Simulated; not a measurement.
FLiOSi

```yaml
atoms:
  - { symbol: F, position_ang: [-0.7236, -1.1878, -0.5105] }
  - { symbol: Li, position_ang: [0.7854, -0.5825, 0.3257] }
  - { symbol: O, position_ang: [0.3796, 1.0549, -0.2697] }
  - { symbol: Si, position_ang: [-0.9527, 0.5502, -1.0142] }
```

Geometry: PBE-D3(BJ)/def2-SVP.

The calculation used isolated molecule in a Gaussian basis; Kohn-Sham density functional theory, functional PBE0.

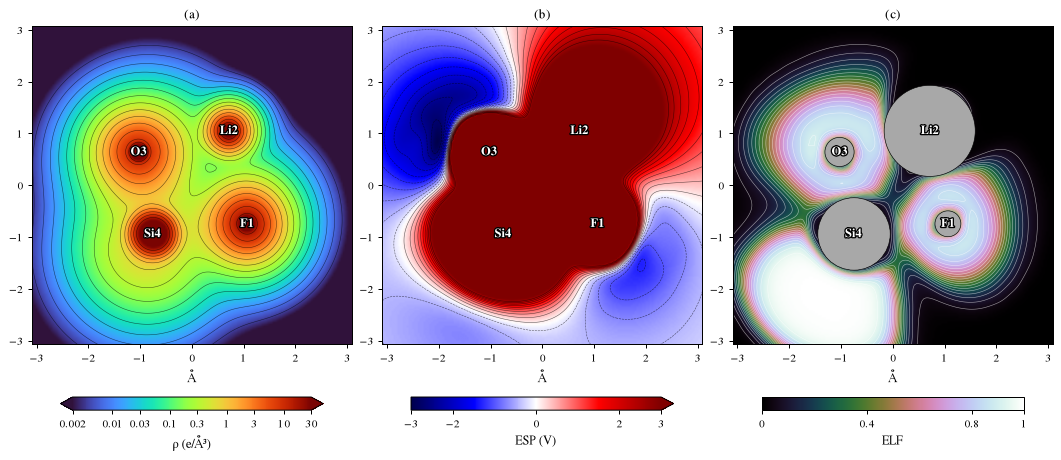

Figure 1. (a) total electron density; (b) electrostatic potential; (c) electron localisation function on the molecular plane. Grey discs cover the atomic cores in the ELF map.

**Interpret the plot.**

The plane passes through F, Li, O and Si nuclei.
Si–O (1.61 Å): ρ is about 1.3 e/Å³ halfway; the ELF peaks at about 0.85 between the atoms, as expected for a polar covalent bond.
Li–O (1.79 Å): ρ at the midpoint is about 0.57 e/Å³; the ELF peaks at about 0.85 in the valence shell of O, 0.6 Å from its nucleus, and falls to about 0.10 next to Li (a closed-shell, largely ionic contact).
Si–F (1.82 Å): the density is about 0.69 e/Å³ at the midpoint; the ELF peaks at about 0.85 in the valence shell of F, 0.6 Å from its nucleus, and is about 0.50 at the midpoint.
Li–F (1.83 Å): ρ at the midpoint is about 0.43 e/Å³; the ELF peaks at about 0.85 in the valence shell of F, 0.5 Å from its nucleus, and falls to about 0.05 next to Li (a largely ionic contact).
Li–Si (2.47 Å): ρ is about 0.32 e/Å³ halfway; the ELF is about 0.20 at the midpoint.
In this plane, outside the dense part of the molecule, the potential is most negative (−2.8 V) near O3.

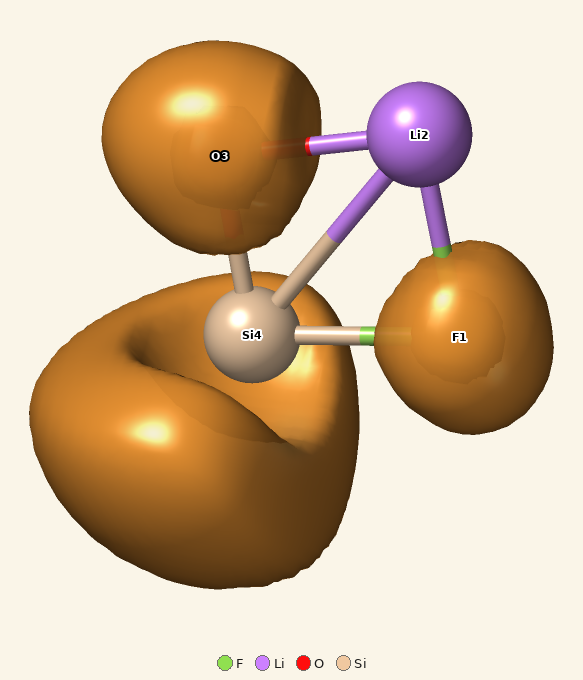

Figure 2. Isosurface of the electron localisation function at 0.75 (orange), seen at a tilt. Core shells and regions of very low density are left out.

**Identify the bonds, lone pairs and shells in this picture.**

The ELF exceeds this value in one lobe on Si, pointing away from the bonds (lone pairs), one region wrapped around F (its valence shell) and one region wrapped around O (its valence shell).

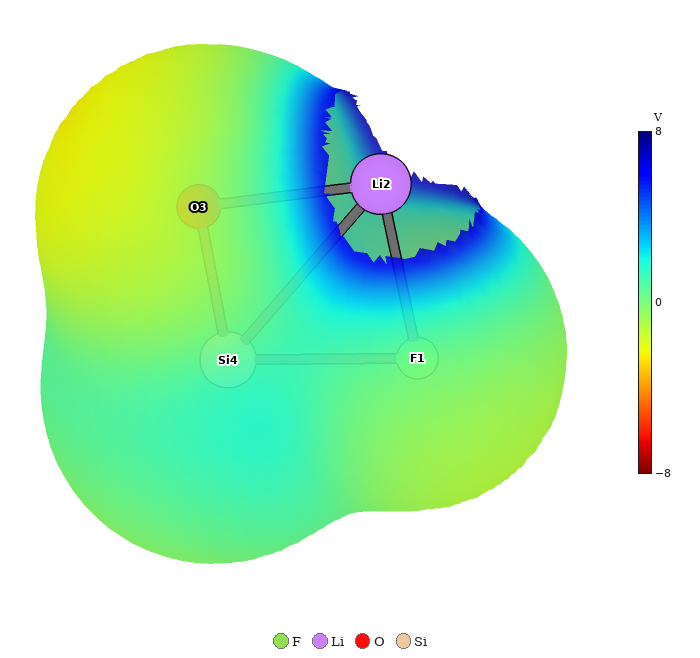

Figure 3. The molecular electrostatic potential painted on the density surface at 0.004 e/bohr³, seen at a tilt; red is negative and blue positive.

**Which sites attract a positive test charge, and which a negative one?**

A positive charge is drawn to the negative regions and a negative charge to the positive ones. The most negative region (about −2.4 V) lies over O3, the most positive (about +6.3 V) over Li2. O3 is a likely acceptor of a hydrogen bond.

The run behind this (4 atoms in its input) needed 7.8 s on one thread of Intel Xeon at 2.5 GHz (Skylake/Cascade Lake). Command: `dft run input.yaml --threads 1 --pin off --max-ram 2610MiB --events-out events.jsonl --progress --plain --runs-dir runs`. The host was shared, and the program was a development build.
